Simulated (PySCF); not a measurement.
## NMR shielding calculation, with input and output: C4H8N2SSi

The run: NMR shielding calculation of C4H8N2SSi, SMILES CSc1cncn1[SiH3]. Method and program: GIAO KT3/cc-pVDZ NMR shielding, non-relativistic, gas phase (PySCF 2.14.0).

The geometry comes from this level: GFN2-xTB. It belongs to a series of runs on one base structure; here: KT3/cc-pVDZ; conv 1e-07. Figures and captions count atoms from 1; the log counts them from 0 in places.

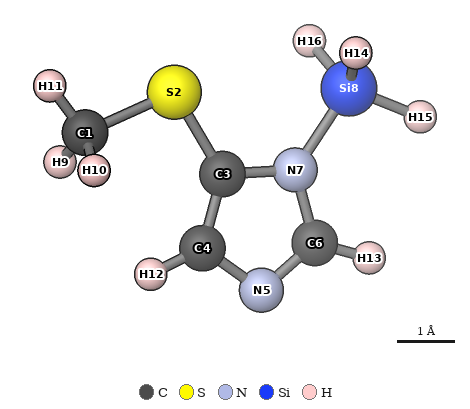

Fig. 1: The structure as given in the input (ball-and-stick view, seen at a tilt; atoms are numbered from 1 in the order of the input). Bond lengths as drawn: C–C 1.37 Å, C–H 1.07 to 1.09 Å, C–N 1.30 to 1.37 Å, C–S 1.75 to 1.82 Å, H–Si 1.46 Å and N–Si 1.75 Å.

Input:
```
{"job": {"kind": "nmr", "xc": "KT3", "basis": "cc-pVDZ", "pop": false, "scf": {"conv": 1e-07}}, "charge": 0, "multiplicity": 1}
C     -2.829861    -0.297528    -0.144954
S     -1.453238     0.645839     0.571235
C     -0.106177    -0.193983    -0.157535
C     -0.035042    -1.251105    -1.021224
N      1.274056    -1.521509    -1.286070
C      1.961751    -0.659494    -0.606995
N      1.182431     0.198205     0.118352
Si     1.674772     1.510082     1.172768
H     -2.803773    -0.209557    -1.226938
H     -2.754859    -1.336547     0.161609
H     -3.739930     0.145518     0.246897
H     -0.816636    -1.830683    -1.467667
H      3.030469    -0.601101    -0.594634
H      1.175400     1.199424     2.508742
H      3.130788     1.473664     1.085999
H      1.102251     2.737718     0.629003
```

The first line tells a small driver script what to run in PySCF; the rest is the geometry in Å.

Command:
```bash
OMP_NUM_THREADS=1 python <driver script> task.json out
```

Output:
```
final grid: 133464 points
cycle   1  E = -963.6976714589  dE =  1.178e+00  |g| = 4.963e-01  |ddm| = 8.015e+00
cycle   2  E = -963.4524866955  dE =  2.452e-01  |g| = 1.075e+00  |ddm| = 2.680e+00
cycle   3  E = -963.7525909643  dE = -3.001e-01  |g| = 2.435e-01  |ddm| = 1.802e+00
cycle   4  E = -963.7667020453  dE = -1.411e-02  |g| = 8.601e-02  |ddm| = 4.713e-01
cycle   5  E = -963.7681830494  dE = -1.481e-03  |g| = 3.411e-02  |ddm| = 1.537e-01
cycle   6  E = -963.7684636770  dE = -2.806e-04  |g| = 9.002e-03  |ddm| = 6.681e-02
cycle   7  E = -963.7684837097  dE = -2.003e-05  |g| = 3.370e-03  |ddm| = 1.837e-02
cycle   8  E = -963.7684869305  dE = -3.221e-06  |g| = 7.634e-04  |ddm| = 6.621e-03
cycle   9  E = -963.7684870876  dE = -1.571e-07  |g| = 2.853e-04  |ddm| = 1.670e-03
cycle  10  E = -963.7684871090  dE = -2.141e-08  |g| = 6.225e-05  |ddm| = 5.283e-04
converged SCF energy = -963.7684871090

GIAO shielding tensors (ppm)
atom      isotropic    diamagn.    paramagn.     s11        s22        s33       span
  0 C      175.455     247.465     -72.010    163.340    167.951    195.074     31.734
  1 S      566.540    1060.667    -494.127    447.719    511.497    740.404    292.685
  2 C       74.408     259.523    -185.115     20.462     74.373    128.390    107.928
  3 C       81.789     258.559    -176.770     19.082     84.963    141.321    122.239
  4 N        2.017     334.214    -332.197   -187.099    -52.422    245.571    432.669
  5 C       70.494     258.339    -187.846      7.148     89.893    114.439    107.291
  6 N      119.389     315.481    -196.092     34.169    125.713    198.286    164.117
  7 Si     467.719     882.543    -414.824    442.682    449.288    511.187     68.505
  8 H       29.227      31.674      -2.447     24.934     26.533     36.215     11.281
  9 H       29.232      31.680      -2.448     24.945     26.535     36.215     11.270
 10 H       29.553      29.385       0.167     24.480     27.101     37.076     12.596
 11 H       25.207      35.814     -10.607     21.178     24.622     29.821      8.643
 12 H       24.781      31.620      -6.839     20.855     25.192     28.296      7.441
 13 H       26.869      30.803      -3.933     22.831     25.836     31.942      9.111
 14 H       27.069      30.072      -3.003     22.884     26.180     32.143      9.259
 15 H       26.867      30.806      -3.939     22.814     25.867     31.918      9.104
```

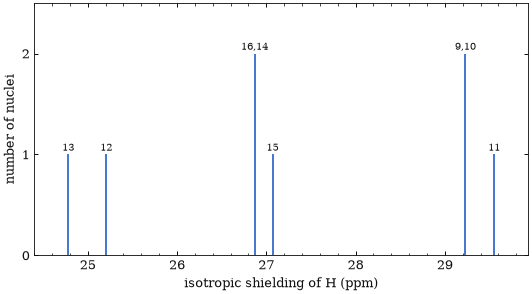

Fig. 2: Isotropic shieldings of the hydrogen nuclei in this fixed geometry, labelled by atom number; shielding grows to the right, so chemical shift grows to the left. The least shielded is H13 (24.8 ppm), the most shielded H11 (29.6 ppm).

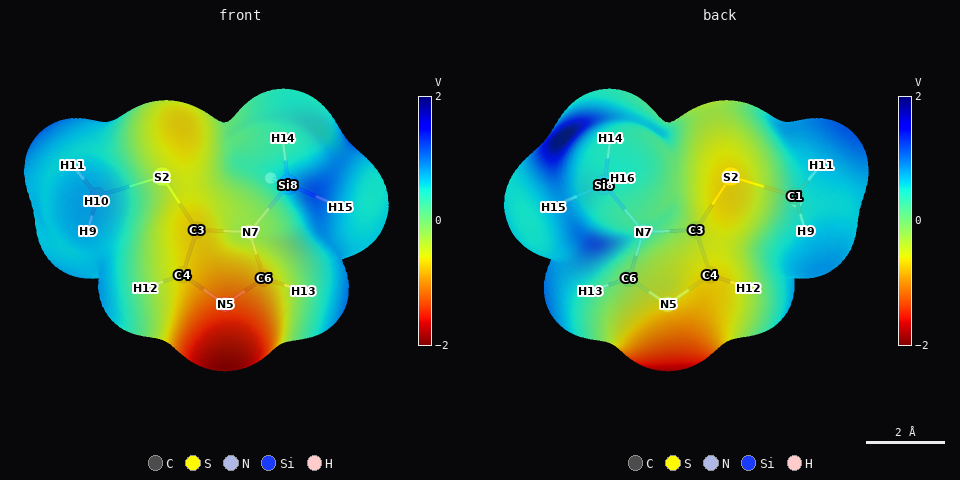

Fig. 3: The electrostatic potential painted on the density surface at 0.002 e/bohr³, seen at a tilt and from behind; the colour scale runs from red (negative) to blue (positive). Its dipole moment is 2.38 D.

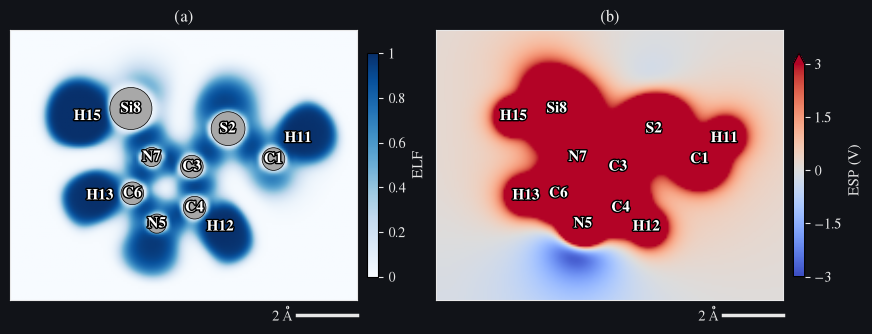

Fig. 4: (a) ELF; (b) molecular electrostatic potential on the plane of atoms N5, C6 and N7. Grey discs, where drawn, cover atomic cores. C–N (1.30 Å): the ELF peaks at about 0.90 between the atoms (a double or triple bond). C–C (1.37 Å): the ELF peaks at about 0.90 between the atoms (a shared electron pair).

Key numbers:

- outcome: converged
- total energy: −963.768487 hartree
- HOMO: −4.67 eV
- LUMO: −0.83 eV
- dipole moment: 2.38 D
- isotropic shielding, C: 70.5 to 175.5 ppm
- isotropic shielding, S: 566.5 ppm
- isotropic shielding, N: 2.0 to 119.4 ppm
- isotropic shielding, Si: 467.7 ppm
- isotropic shielding, H: 24.8 to 29.6 ppm
- hardware: 1 CPU thread, shared host
- wall time: 39 s
- peak memory: 0.65 GiB

Remarks:

Settings chosen away from the usual ones: KT3/cc-pVDZ; conv 1e-07.

Hardware used: one thread of Arm Neoverse V1. The machine was shared with other jobs.
